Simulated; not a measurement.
# VI3 monolayer in a perpendicular field, part 3 of 3

What dipole does a perpendicular field induce in the VI3 monolayer, and does the gap follow? A positive field points along +c.

Plane-wave DFT, PBE-D3(BJ), built-in PAW (set soft_1); PAW set soft_1.

So far, gap along the path (eV): step 3 (atoms held, field 0) 0.0778; step 4 (field 0.1 V/Å) 0.0778.

## (5) Atoms held, field -0.1 V/Å

Input file input.yaml:

```yaml
crystal:
  lattice:
    - [6.8778834981, 0.0, 0.0]
    - [-3.438941749, 5.9564218336, 0.0]
    - [0.0, 0.0, 21.1788679497]
  atoms:
    - { symbol: I, position: [0.6485248752, 0.0, 0.4249518917], spin: -0.06 }
    - { symbol: I, position: [0.0, 0.6485248752, 0.4249518917], spin: -0.06 }
    - { symbol: I, position: [0.3514751248, 0.3514751248, 0.4249518917], spin: -0.06 }
    - { symbol: V, position: [0.3333333333, 0.6666666667, 0.5], spin: 1.96 }
    - { symbol: V, position: [0.6666666667, 0.3333333333, 0.5], spin: 1.96 }
    - { symbol: I, position: [0.3514751248, 0.0, 0.5750481083], spin: -0.06 }
    - { symbol: I, position: [0.0, 0.3514751248, 0.5750481083], spin: -0.06 }
    - { symbol: I, position: [0.6485248752, 0.6485248752, 0.5750481083], spin: -0.06 }
magnetization:
  spin_polarized: true
kpoints:
  mp_grid: { grid: [6, 6, 1] }
  band_path:
    path: [[0, 0, 0], [0.5, 0, 0], [0.33333333, 0.33333333, 0], [0, 0, 0]]
    npoints: 16
hamiltonian:
  xc: pbe
  dispersion: d3bj
  pseudopotentials: { kind: paw, paw: { folder: soft_1 } }
scf:
  occupations: { method: fermi_dirac, width: 0.02585 }
  convergence: { dr2_threshold: 1.0e-10 }
efield:
  axis: 3
  dipole_correction: true
  ramp_position: 0.957
  ramp_width: 0.0859
  amplitude: -0.1
output:
  write_potential: true
  write_density: true
  volumetric_format: npy
```

Run with:

```
dft run input.yaml --threads 4 --pin off --max-ram 6144MiB --backend cpu --events-out ev --progress --plain --runs-dir out
```

Numbers of over 12 decimals in the logs are rounded to 6 here.

What it wrote:

```text
[...]
Crystal: 8 atoms, lattice volume = 867.647 Å³
Basis set: ecut = 420 eV, 17063 PW (Γ)
Bands: 80, of which v1, the nominal top of the filled ones, is band 64 counted from 1 (63 counted from 0)
Symmetry: 6 space group operations
k-points: 7 of 36 (time reversal used)
[...]
Starting moments: Σ|m| = 4.28 μB on 8 of 8 sites
[...]
k-point 1 ↑: bands = [... 60 lower, -2.5367, -2.1942, -1.7741, -1.5909, -1.5215, -1.4457, -1.3437, -1.2796, ... 12 higher]
  k-point 2 ↑: bands = [... 60 lower, -2.5762, -2.3128, -1.8229, -1.6021, -1.5297, -1.4291, -1.3131, -1.2074, ... 12 higher]
  k-point 6 ↓: bands = [... 60 lower, -2.5407, -2.5407, 0.0994, 0.0994, 0.2201, 0.4069, 0.6616, 0.6616, ... 12 higher]
[key lines of the parts left out:]
SCF converged after 16 iterations
Magnetization: 4.0000 μB (66.0000 up, 62.0000 down)
Free energy (F): -50908.856259 eV
Fermi energy:    -1.378603 eV
Dipole field:    D = -0.025911 V/Å  (p = -0.124241 e·Å, saw-weighted, corrected)
```

Wall time 1.7 min (4 threads of Arm Neoverse V2, shared host); peak memory 3.8 GiB; 6.5 min of CPU time.

The dipole is -0.124 e·Å, and the gap 0.078 eV.

## (6) Response, atoms held

This step: plane-wave DFT, PBE-D3(BJ), built-in PAW (set soft_1); response to a field along the normal, atoms held; PAW set soft_1.

The dipoles give the slope, and the difference of two potentials shows where the field is screened.

This step gave:

```yaml
equivalent_conductor_thickness_p_eps_0ae: 5.488 Å
distance_between_the_outer_atoms: 3.179 Å
```

Table of dipole of the cell by applied field:

```
applied field (V/Å)  dipole of the cell (e·Å)
            -0.1000                    -0.124
             0.0000                         0
             0.1000                     0.124
```

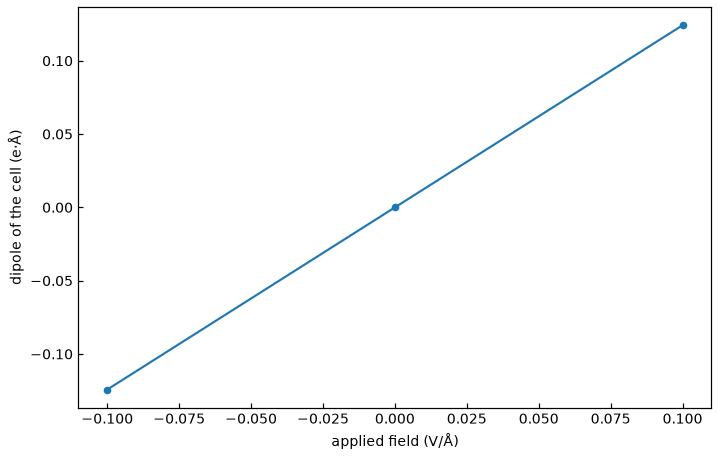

Dipole of the cell against applied field.

The total moment stays at 4 μB for applied field from -0.1 to 0.1 V/Å.

Local field over the applied field, running mean. From the potentials at -0.1 and 0.1 V/Å; running mean over 2.5 Å. The local field over applied field by z:

```
z (Å)  local field over applied field
    5                           0.995
    6                           0.956
    7                           0.769
    8                           0.430
    9                           0.134
   10                          0.0578
   11                          0.0530
   12                           0.107
   13                           0.366
   14                           0.714
   15                           0.939
   16                           0.992
   17                           0.999
```

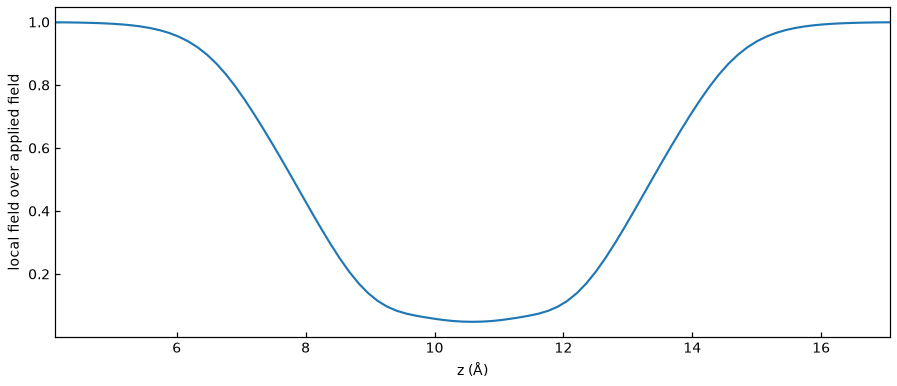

Local field over applied field against z.

Electrons, planar mean, per unit field. Induced electron density against z:

```
z (Å)  induced electron density (e/Å³ per V/Å)
    5                                   2.3e-5
    6                                   2.1e-4
    7                                  0.00141
    8                                  0.00326
    9                                  0.00105
   10                                 -0.00105
   11                                   9.7e-4
   12                                  -6.8e-4
   13                                 -0.00268
   14                                 -0.00187
   15                                  -3.0e-4
   16                                  -3.5e-5
   17                                  -3.4e-6
```

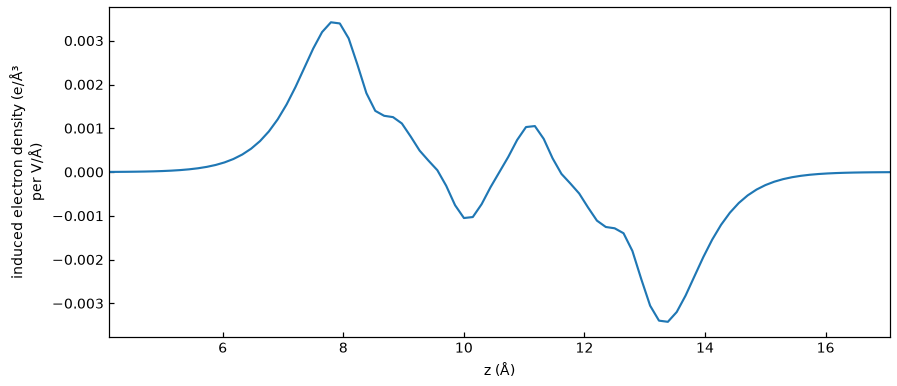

Induced electron density against z.

By hand: between -0.1 and 0.1 V/Å the dipole changes by 0.2485 e·Å, a slope of 1.242 e·Å²/V. A perfect conductor of thickness t has p = ε₀AEt, so t = 180.95 × 1.242 / 40.968 = 5.49 Å (e/ε₀ = 180.95 V·Å, A in Å²).

The induced dipole is that of a conductor 5.49 Å thick.

## (7) Outcome

- gap without field: 0.0778 eV
- ionisation energy, upper face: 5.28 eV
- electron affinity, upper face: 5.20 eV
- equivalent conductor thickness, atoms held: 5.49 Å

**Reading.** The induced dipole equals that of a perfect conductor 5.49 Å thick, while the outer atoms lie 3.18 Å apart; an out-of-plane ε follows only once a thickness t is chosen, by 1 − 1/ε = 5.49 Å / t. The gap stays within 0.01 eV of 0.08 eV over the fields run, up to 0.1 V/Å in size. Semilocal functionals give gaps that are too small, and excitons are not included. The magnetic order is the one reached from the typed start; other orders were not compared. Spin-orbit coupling is left out, which matters for the bands of elements this heavy.

[Logs are printed without paths, hosts, clocks, repeated set-up lines and the standing remarks that a program may print on its own settings, such as how far it seeks lower states.]

[Hosts, paths, dates, database ids (printed as entryN), source tags and the programs' standing remarks are cut or masked in the printed files.]

[Maps of the electrostatic potential energy from the program leave out the sawtooth potential of an applied field or a dipole correction, so their vacuum need not be flat; planar profiles and work functions include it.]
